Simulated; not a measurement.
Geometry relaxation of C₂H₇AlFN (part 3 of 3)

Continued. System: C₂H₇AlFN. Method: RKS CAM-B3LYP-D4/def2-SVP. The run did not end well. It belongs to a series of runs on one base structure; here: end point B relaxed.

Geometry of the input (Å):
```
C  -0.9171  -0.0503  1.0569
N  -0.3941  0.3083  -0.2684
Al -1.6645  1.4343  -1.1514
C  0.8589  1.0655  -0.1247
F  1.4725  1.2687  -1.3382
H  -0.3033  -0.6715  1.6231
H  -1.1015  0.9298  1.6308
H  -1.9206  -0.4704  0.9141
H  -2.3470  1.0351  -2.5383
H  -2.1334  2.8407  -0.4475
H  0.7468  1.9475  0.4798
H  1.5719  0.3720  0.4714
```

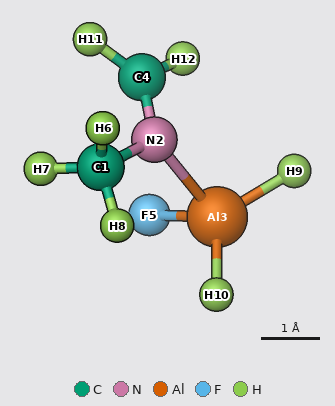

**Figure 1.** The geometry at step 38 of the log (ball-and-stick view, seen at a tilt; atoms are numbered from 1 in the order of the input).

**Trajectory as extended XYZ, continued**
```
12
Properties=species:S:1:pos:R:3:forces:R:3 step=35 energy=-12983.74954
C    -1.0663    0.2086    1.3444   -0.1395   0.0086  -0.1942
N    -0.4305    0.1818    0.0241    1.0519   0.6306   0.3635
Al   -1.0905    1.5893   -1.3042   -1.2614  -0.3314  -0.2568
C     0.8097    0.4838   -0.1066    0.0685  -0.2950  -1.3644
F     0.0219    2.7166   -0.7343    0.2993   0.7032  -0.0195
H    -0.9085   -0.7371    1.8843    0.0816   0.0169  -0.0760
H    -0.6962    1.0568    1.9421    0.0463  -0.1070   0.0694
H    -2.1459    0.3508    1.1837    0.1319  -0.0775   0.1358
H    -0.7655    0.9977   -2.7364    0.0429   0.0738  -0.0333
H    -2.5753    1.8313   -0.7073    0.3151  -0.0265  -0.2576
H     1.5028    0.7847    0.7044   -0.2373  -0.4045  -0.0079
H     1.2130    0.5454   -1.1867   -0.3994  -0.1913   1.6409
12
Properties=species:S:1:pos:R:3:forces:R:3 step=38 energy=-12984.27399
C    -1.0022    0.2850    1.3722    0.0778  -0.0683   0.1115
N    -0.3628    0.4603    0.0646   -1.8660   0.4384   0.4940
Al   -1.2278    1.6556   -1.3975   -0.0495   0.1819   0.2253
C     0.8728    0.3887   -0.0321    2.6741  -0.0943  -0.2651
F    -0.3033    3.0056   -0.9185   -0.2395  -0.2492  -0.1747
H    -0.8599   -0.7525    1.7240   -0.0386   0.1645  -0.0567
H    -0.5663    0.9805    2.1155   -0.0863  -0.1501  -0.1851
H    -2.0760    0.4891    1.2880    0.0218  -0.0013  -0.0434
H    -0.7403    1.0054   -2.7672    0.0181  -0.0105   0.0785
H    -2.7688    1.7214   -0.9490    0.2235  -0.0569  -0.0556
H     1.5701    0.2174    0.8393   -0.6350  -0.0838  -0.6131
H     1.3331    0.5532   -1.0317   -0.1001  -0.0703   0.4842
12
Properties=species:S:1:pos:R:3:forces:R:3 step=40 energy=-12984.41261
C    -0.9873    0.3569    1.3867   -0.2616   0.0156   0.4577
N    -0.3150    0.6525    0.1388    0.3478  -0.2387  -0.4082
Al   -1.2117    1.6635   -1.3650   -0.1970   0.1257   0.0499
C     0.9022    0.3562   -0.0580    0.0700   0.0180   0.3073
F    -0.5455    3.1713   -1.0089   -0.0359   0.0734  -0.0505
H    -0.9579   -0.7231    1.6106    0.1148   0.1259  -0.0196
H    -0.5395    0.9233    2.2192    0.0762  -0.0981  -0.0458
H    -2.0425    0.6553    1.3204    0.0780   0.0040  -0.1280
H    -0.5849    0.9838   -2.6565    0.0587  -0.0273  -0.0279
H    -2.7383    1.4858   -0.9665   -0.0833   0.0256  -0.0442
H     1.5442   -0.0905    0.7240   -0.1839  -0.0313  -0.1168
H     1.3449    0.5748   -1.0372    0.0163   0.0073   0.0262
```

**What the run reported**

| quantity | value |
| --- | --- |
| outcome | not converged |
| hardware | 2 threads of Arm Neoverse V1, 24 GiB of memory available, shared host |
| wall time | 2.3 min (CPU time 4.4 min) |
| peak memory | 0.29 GiB |

**What went wrong**

The run did not converge: “geometry relaxation did not converge after 40 steps: max|allowed force component| = 4.58e-1 eV/Å (threshold 1.5e-2). Raise `relax.max_steps` over both its present limit and 40, loosen `relax.f_tol`, or start from a geometry closer to equilibrium …” Its last values aren't those of a finished run.
